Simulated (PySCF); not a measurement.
**CH7BO2Si (SMILES BOCO[SiH3]) at 6 levels**

Wanted: a comparison of 6 runs (HF/def2-SVP, HF/6-311G**, B3LYP/6-31G*, PBE0/def2-SVP, BP86/def2-TZVP, MP2/6-311G**) of CH7BO2Si. The job is set up through a Python script.

The results are computed with PySCF 2.14.0.

**1. Starting point**

The species is CH7BO2Si (12 atoms), meant as a singlet with charge 0. SMILES: `BOCO[SiH3]`. Geometry: relaxed at PBE0-D4/def2-TZVP. This is one conformer, not always the lowest.

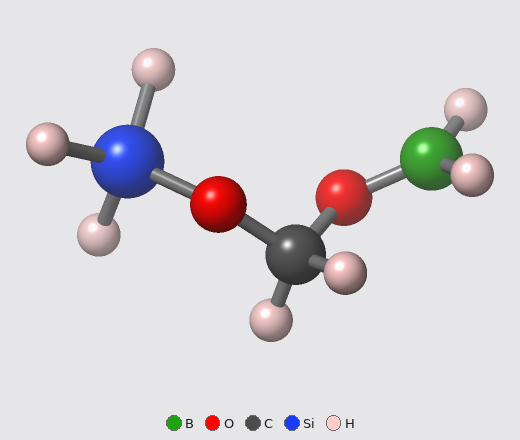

The structure, seen from a chosen angle (boron green, oxygen red, carbon dark grey, silicon blue, hydrogen pink).

**2. Energy and forces at HF/def2-SVP (run 1)**

job.py

```python
import pyscf.grad
from pyscf import gto, scf

mol = gto.M(
    atom='''
B   -0.993800   1.105800   1.714600
O   -0.900300   0.494100   0.520100
C    0.062800   0.880200  -0.438100
O    1.057000  -0.073900  -0.536100
Si   0.769800  -1.656100  -0.936800
H   -0.274600   2.033900   1.969300
H   -1.816500   0.687900   2.473800
H   -0.470100   0.992000  -1.389600
H    0.525500   1.826600  -0.143300
H   -0.224800  -1.713800  -2.042400
H    0.265300  -2.436800   0.219100
H    2.076700  -2.195300  -1.376500
''',
    verbose=4,
    max_memory=1860,
    basis='def2-svp',
    charge=0,
)

hf = scf.RHF(mol)
hf.conv_tol = 1e-10
hf.kernel()
if not hf.converged:
    hf = hf.newton().run(hf.mo_coeff, hf.mo_occ)

etot = hf.e_tot
print(f'total energy: {etot:.8f} hartree')
grad = hf.Gradients().kernel()
dip = hf.dip_moment()
pop, q = hf.mulliken_pop()
```

Run with:

```
$ OMP_NUM_THREADS=1 python job.py
```

Output:

```text
PySCF version 2.14.0

[... 68 lines left out ...]
converged SCF energy = -505.086512275654
total energy: -505.08651228 hartree
[... 11 lines left out ...]
Dipole moment(X, Y, Z, Debye): -0.14221,  0.67480, -0.82473
[... 122 lines left out ...]
charge of   11H =     -0.16351
```

It took 6.3 s on 1 thread of AMD EPYC 9R45 (Zen 5), shared host; peak memory 0.25 GiB.

**3. Energy and forces at HF/6-311G(d,p) (run 2)**

geometry.xyz

```xyz
12

B     -0.993800     1.105800     1.714600
O     -0.900300     0.494100     0.520100
C      0.062800     0.880200    -0.438100
O      1.057000    -0.073900    -0.536100
Si     0.769800    -1.656100    -0.936800
H     -0.274600     2.033900     1.969300
H     -1.816500     0.687900     2.473800
H     -0.470100     0.992000    -1.389600
H      0.525500     1.826600    -0.143300
H     -0.224800    -1.713800    -2.042400
H      0.265300    -2.436800     0.219100
H      2.076700    -2.195300    -1.376500
```

input.py

```python
# BOCO[SiH3]
import pyscf.grad
from pyscf import gto

mol = gto.M(
    atom='geometry.xyz',
    charge=0,
    verbose=4,
    basis='6-311g**',
    max_memory=1860,
)

mf = mol.RHF()
mf.conv_tol = 1e-10
mf.kernel()
if not mf.converged:
    mf = mf.newton().run(mf.mo_coeff, mf.mo_occ)

e_final = mf.e_tot
print('Final energy', e_final)
grad = mf.Gradients().kernel()
mf.analyze()
```

Run with:

```
$ OMP_NUM_THREADS=1 python input.py
```

Output:

```text
PySCF version 2.14.0

[... 83 lines left out ...]
Nuclear Repulsion Energy =             227.741383962611565
[... 19 lines left out ...]
MO #14  energy= -0.728662246494199 occ= 2
[... 17 lines left out ...]
MO #32  energy= 0.233769912643633  occ= 0
[... 17 lines left out ...]
MO #50  energy= 0.695428534495712  occ= 0
[... 17 lines left out ...]
MO #68  energy= 1.29145757707774   occ= 0
[... 17 lines left out ...]
MO #86  energy= 1.8844155994511    occ= 0
[... 17 lines left out ...]
MO #104 energy= 2.79467033004134   occ= 0
[... 17 lines left out ...]
MO #122 energy= 3.9486199143263    occ= 0
[... 17 lines left out ...]
MO #140 energy= 143.90659638144    occ= 0
[... 155 lines left out ...]
Dipole moment(X, Y, Z, Debye): -0.18485,  0.57025, -0.80343
```

Wall time 14 s (1 thread of AMD EPYC 9R45 (Zen 5), shared host); peak memory 0.49 GiB.

Runs 3 to 5 aren't shown in full; the table further down has their settings and results.

**4. Energy and gradient at MP2/6-311G(d,p) (run 6)**

input.xyz

```xyz
12
CH7BO2Si
B     -0.993800     1.105800     1.714600
O     -0.900300     0.494100     0.520100
C      0.062800     0.880200    -0.438100
O      1.057000    -0.073900    -0.536100
Si     0.769800    -1.656100    -0.936800
H     -0.274600     2.033900     1.969300
H     -1.816500     0.687900     2.473800
H     -0.470100     0.992000    -1.389600
H      0.525500     1.826600    -0.143300
H     -0.224800    -1.713800    -2.042400
H      0.265300    -2.436800     0.219100
H      2.076700    -2.195300    -1.376500
```

run.py

```python
# BOCO[SiH3]
import pyscf.grad
from pyscf import gto, mp

mol = gto.Mole()
mol.atom = 'input.xyz'
mol.basis = '6-311g**'
mol.max_memory = 1860
mol.verbose = 4
mol.build()

mf = mol.RHF()
mf.conv_tol = 1e-10
mf.kernel()
if not mf.converged:
    mf = mf.newton().run(mf.mo_coeff, mf.mo_occ)

pt = mp.MP2(mf, frozen=9).run()
etot = pt.e_tot
print('E(%s) = %.9f' % ('MP2', etot))
grad = pt.Gradients().kernel()
mf.analyze()
```

Run with:

```
$ OMP_NUM_THREADS=1 python run.py
```

Output:

```text
PySCF version 2.14.0

[... 88 lines left out ...]
Nuclear Repulsion Energy =             227.741383962611565
[... 19 lines left out ...]
MO #14  energy= -0.728662246494199 occ= 2
[... 17 lines left out ...]
MO #32  energy= 0.233769912643633  occ= 0
[... 17 lines left out ...]
MO #50  energy= 0.695428534495712  occ= 0
[... 17 lines left out ...]
MO #68  energy= 1.29145757707774   occ= 0
[... 17 lines left out ...]
MO #86  energy= 1.8844155994511    occ= 0
[... 17 lines left out ...]
MO #104 energy= 2.79467033004134   occ= 0
[... 17 lines left out ...]
MO #122 energy= 3.9486199143263    occ= 0
[... 17 lines left out ...]
MO #140 energy= 143.90659638144    occ= 0
[... 155 lines left out ...]
Dipole moment(X, Y, Z, Debye): -0.18485,  0.57025, -0.80343
```

It took 28 s on 1 thread of AMD EPYC 9R45 (Zen 5), shared host; peak memory 1.8 GiB.

**5. Overview of the runs**

```
run                               level  integration grid  frozen core orbitals  energy (Eh)  dipole moment (D) of the reference  HOMO energy (eV)  LUMO energy (eV)  wall time
  1                         HF/def2-SVP                 –                     –  -505.086512                                1.08            -12.30              3.26      6.3 s
  2                         HF/6-311G**                 –                     –  -505.405018                                1.00            -12.27              3.25       14 s
  3  B3LYP/6-31G* (spherical functions)                 5                     –  -507.154753                                1.06             -8.21             -0.28       17 s
  4                       PBE0/def2-SVP                 5                     –  -506.521676                                1.09             -8.59             -0.40       18 s
  5                      BP86/def2-TZVP                 5                     –  -507.273620                                1.04             -7.31             -1.64    1.9 min
  6                        MP2/6-311G**                 –                     9  -506.137921                                1.00            -12.27              3.25       28 s
```

**6. What came out**

| quantity | value |
| --- | --- |
| run 6: total energy | -506.13792 Eh |
| run 6: dipole moment (Hartree–Fock density) | 1.00 D |
| run 6: HOMO energy (Hartree–Fock orbitals) | -12.27 eV |
| run 6: LUMO energy (Hartree–Fock orbitals) | 3.25 eV |
| run 6: HOMO–LUMO gap (Hartree–Fock orbitals) | 15.52 eV |
| run 6: correlation energy (9 core orbitals frozen) | -732.9 mEh |
| run 6: largest force on an atom | 0.564 eV/Å |

**Reading.** Over runs 1, 2, 3, 4, 5 the dipole moment (its size) runs from 1.00 D (HF/6-311G**) to 1.09 D (PBE0/def2-SVP). The two ends differ in method and basis. Over runs 1, 2, 3, 4, 5 the HOMO–LUMO gap runs from 5.67 eV (BP86/def2-TZVP) to 15.56 eV (HF/def2-SVP). Totals of different functionals can't be ranked against each other. All runs together took 3.3 min, the longest 1.9 min.
